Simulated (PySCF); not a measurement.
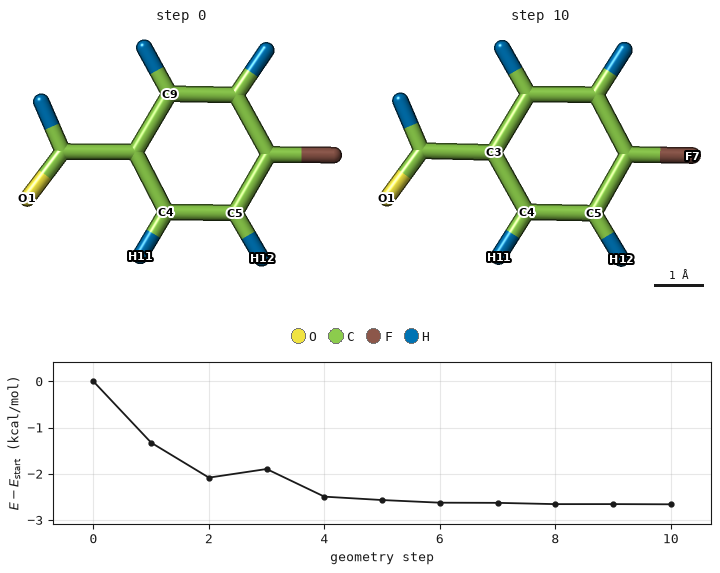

First and last geometry of a relaxation of C7H5FO, with the history of the run. A stick model, seen face on.

The start comes from GFN2-xTB. Its atoms were then displaced at random by about 0.01 Å.

All numbers below come from PBE0-D3(BJ)/def2-TZVP geometry optimisation, gas phase (PySCF). 

> Read the history and describe the run.

It converged. The energy falls by 2.66 kcal/mol in 10 geometry steps. A C atom moves most after the best rigid fit: 0.032 Å. Largest moves by element: C 0.032 Å, H 0.023 Å, O 0.017 Å, F 0.010 Å. Among the contacts that change: C–H 1.045 → 1.084 Å, C–C 1.412 → 1.380 Å, C–H 1.104 → 1.082 Å, C–C 1.362 → 1.384 Å. Bond angles that change, for instance: C–C–H 122.0° → 118.6°, C–C–C 117.6° → 120.5°, C–C–H 117.0° → 119.7°. The run took 4.6 min on 2 threads of Intel(R) Xeon(R) Platinum 8375C CPU @ 2.90GHz, on a shared host.

```json
{"step": "0", "E − E(0), kcal/mol": "0.00"}
{"step": "1", "E − E(0), kcal/mol": "-1.33"}
{"step": "2", "E − E(0), kcal/mol": "-2.08"}
{"step": "3", "E − E(0), kcal/mol": "-1.90"}
{"step": "4", "E − E(0), kcal/mol": "-2.49"}
{"step": "5", "E − E(0), kcal/mol": "-2.57"}
{"step": "6", "E − E(0), kcal/mol": "-2.62"}
{"step": "7", "E − E(0), kcal/mol": "-2.63"}
{"step": "8", "E − E(0), kcal/mol": "-2.65"}
{"step": "9", "E − E(0), kcal/mol": "-2.65"}
{"step": "10", "E − E(0), kcal/mol": "-2.66"}
```
